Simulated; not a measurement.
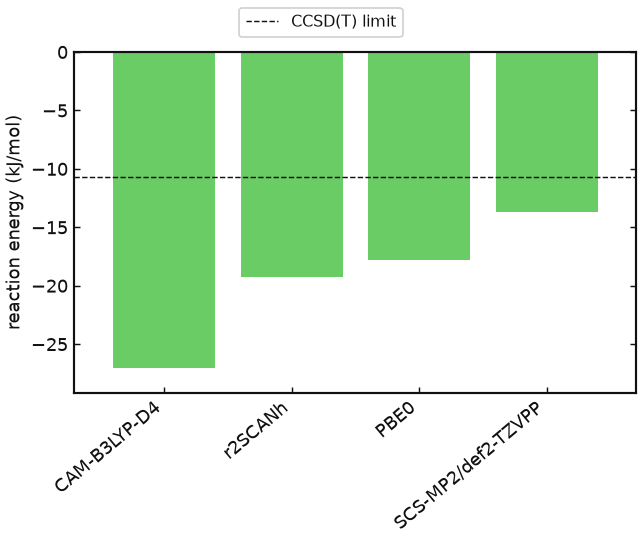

Electronic reaction energy of ZrNH₂Cl₃ ([NH2][Zr]([Cl])([Cl])[Cl]) + HF (F) → ZrNH₂Cl₂F ([NH2][Zr]([F])([Cl])[Cl]) + HCl (Cl) (SMILES in brackets) at several levels (functionals in def2-TZVPP unless a basis is named), isolated molecules at PBE0-D4 triple-zeta geometries, minima by their frequencies, no zero-point or thermal terms. The line is frozen-core CCSD(T) at the basis limit (MP2 extrapolated from triple and quadruple zeta, plus CCSD(T) less MP2 in a smaller set). No dispersion term is added to r2SCANh and PBE0. The distance of SCS-MP2/def2-TZVPP to the limit includes basis error. Core potentials past Kr.

> What do zero-point energy and temperature add?

Zero-point change −4.1 kJ/mol; at 298.15 K and 1 bar the CCSD(T) limit plus thermal terms gives an enthalpy of reaction of −16.2 and a free energy of −12.9 kJ/mol (harmonic PBE0-D4 modes, ideal gas).

> Give the values.

```tsv
level	kJ/mol	less CCSD(T) limit
CAM-B3LYP-D4	−27.0	−16.3
r2SCANh	−19.3	−8.6
PBE0	−17.8	−7.1
SCS-MP2/def2-TZVPP	−13.7	−3.0
CCSD(T) limit	−10.7	0.0
```

Known limits of this run: outer-core shells are correlated without core-valence functions, which makes the correlated values less sure.
